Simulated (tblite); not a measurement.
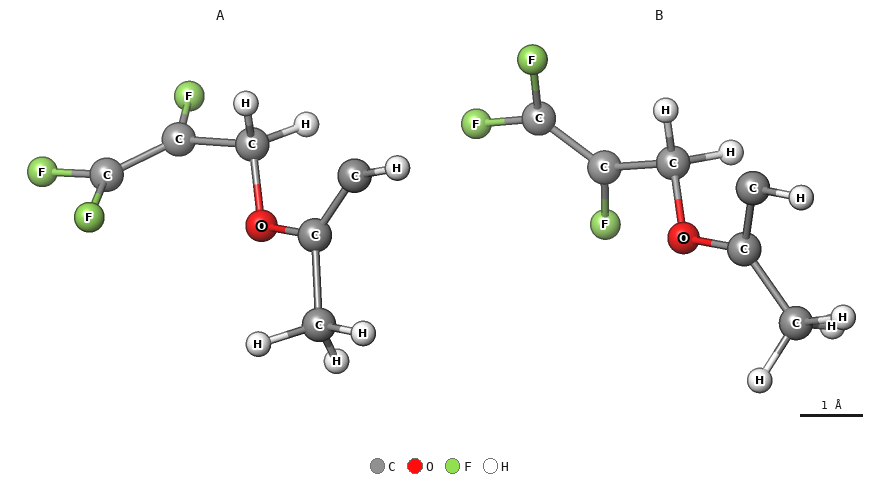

Two geometries of C6H6F3O (multiplicity 2), drawn at one scale. One is the start of a relaxation, the other its converged end. The picture is a ball-and-stick view, seen from a free direction.

All numbers below come from tblite, GFN2-xTB geometry optimisation, gas phase. 

**Which geometry has the lower energy?**

Structure A is the relaxed one. Over 192 geometry steps the energy falls by 88.1 kJ/mol. The largest move after the best rigid fit is that of an F atom, 2.59 Å. Largest moves by element: F 2.59 Å, H 1.23 Å, C 0.94 Å, O 0.45 Å. Some distances before and after: C–H 1.135 → 1.085 Å, C–F 1.370 → 1.323 Å, C–C 1.346 → 1.300 Å, C–H 1.106 → 1.061 Å. Bond angles that change, for instance: C–C–H 115.5° → 138.1°, C–C–O 123.3° → 110.1°, C–C–O 116.0° → 124.6°. Among other motions, groups turn about C–C by about 75°, C–O by about 45°. The run took 1.3 s on 1 thread of Arm Neoverse V1, on a shared host.
